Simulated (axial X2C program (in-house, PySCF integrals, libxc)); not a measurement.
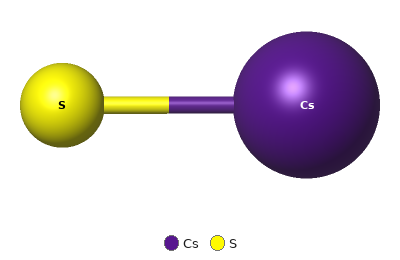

Figure 1. The molecule at the reference distance of 2.839 Å.

## Relativistic diatomic calculation for CsS⁻

System: CsS⁻. The reference is closed-shell CsS⁻; the roots are vertical excitation energies. The distance is the PBE0 minimum at charge −1.
Method: EOM-EE-CCSD, two-component X2C with atomic mean-field Coulomb and Gaunt terms, Cs dyall-acv3z, S dyall-av3z (cores contracted) (axial X2C program (in-house, PySCF integrals, libxc)).

Input:
```
{"zs": [55, 16], "q": -1, "bas": ["dyall-acv3z", "dyall-av3z"], "r0": 3.03, "eom": "ee", "thr": -2.0, "nmax": 88}
```

The line is the task of a batch: nuclear charges, charge, bases, a first guess of the distance and further settings. This report covers the levels named above. The log is that of the reference distance 2.839 Å.

The run was one of a batch that the task file lists, launched with:
```bash
python <driver script> task.json out
```

Output:
```
two-component X2C + atomic mean field  HF
basis functions 213  fitting functions 1090  grid points 5083
iter        total energy     max residual
   1      -8178.456218734     4.51e-01
   2      -8178.480801372     6.40e-03
   3      -8178.481799102     2.57e-02
   4      -8178.482370556     7.45e-03
   5      -8178.482588679     3.91e-03
   6      -8178.482670985     3.37e-03
   7      -8178.482684798     6.39e-04
   8      -8178.482687186     2.54e-04
   9      -8178.482687473     1.47e-04
  10      -8178.482687543     2.01e-05
  11      -8178.482687555     2.21e-05
  12      -8178.482687557     7.43e-06
  13      -8178.482687557     1.45e-06
converged
one-electron -11527.87159069  Coulomb 3407.02607871  exact exchange -216.66904154  xc functional 0.00000000  nuclear repulsion 164.02815978  atomic mean-field constant -4.99629381
correlated 16  virtual 312  natural virtual 88  E(MP2) -0.388823745  MP2 remainder -0.065117422
iter   CCSD correlation   residual
   1     -0.330762718   2.25e-01
   2     -0.336444838   2.37e-01
   3     -0.339918356   6.70e-02
   4     -0.341801316   4.97e-02
   5     -0.342231034   3.32e-02
   6     -0.342312882   2.79e-02
   7     -0.342339168   2.46e-02
   8     -0.342598584   1.81e-02
   9     -0.342505939   1.35e-02
  10     -0.342588260   9.49e-03
  11     -0.342532932   8.53e-03
  12     -0.342576291   3.40e-03
  13     -0.342578469   2.85e-03
  14     -0.342573891   1.96e-03
  15     -0.342580866   1.23e-03
  16     -0.342587490   1.18e-03
  17     -0.342587885   6.98e-04
  18     -0.342588183   5.82e-04
  19     -0.342587788   3.28e-04
  20     -0.342588052   2.61e-04
  21     -0.342587840   1.57e-04
  22     -0.342587199   1.16e-04
  23     -0.342586834   8.75e-05
  24     -0.342586725   7.45e-05
  25     -0.342586426   5.93e-05
  26     -0.342586215   4.90e-05
  27     -0.342586039   3.86e-05
  28     -0.342586038   3.27e-05
  29     -0.342585921   2.58e-05
  30     -0.342585859   2.06e-05
  31     -0.342585845   1.37e-05
(T) -0.015490932123323038  T1 0.0790  D1 0.2205  max T2 0.049
EOM-EE-CCSD roots
2*Omega      energy/Eh   energy/eV  one-particle weight
    0       0.01362083      0.3706      0.924
    0       0.02346136      0.6384      0.876
    0       0.02558886      0.6963      0.902  not converged
    0       0.02573922      0.7004      0.900
    0       0.02950125      0.8028      0.895  not converged
    2       0.01362344      0.3707      0.924
    2       0.02410191      0.6558      0.899  not converged
    2       0.02604426      0.7087      0.896  not converged
    2       0.02950229      0.8028      0.895
    4       0.02379780      0.6476      0.902
    4       0.02950342      0.8028      0.895
    4       0.03600335      0.9797      0.897
    6       0.03600257      0.9797      0.898
```

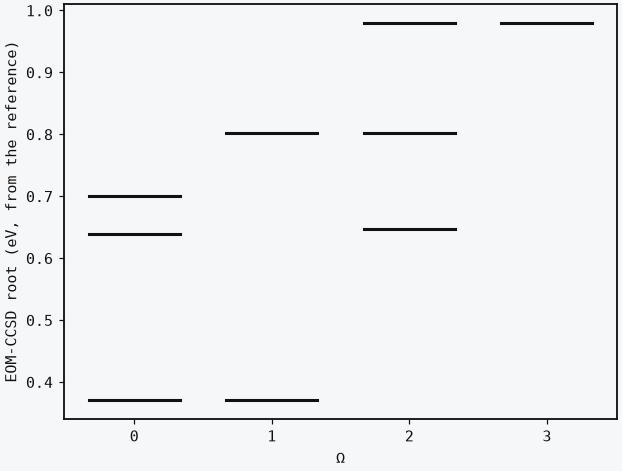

Figure 2. EOM-CCSD roots by Ω at 2.84 Å. The lowest has Ω = 0 and lies at 0.371 eV, with one-particle weight 0.92.

Key numbers:

- outcome: converged
- HF energy of the reference CsS⁻: −8178.48269 hartree
- MP2 energy of the reference CsS⁻: −8178.87151 hartree
- CCSD energy of the reference CsS⁻ (with the MP2 share of the virtual spinors left out of the coupled-cluster step): −8178.89039 hartree
- CCSD(T) energy of the reference CsS⁻: −8178.90588 hartree
- T1 diagnostic (spinor form; for a closed shell √2 times the usual value): 0.079
- hardware: 1 thread of Arm Neoverse V1, 24 GiB of memory available, shared host
- wall time: 1.7 min
- peak memory: 1 GiB

Remarks:

Limits: some roots did not converge.
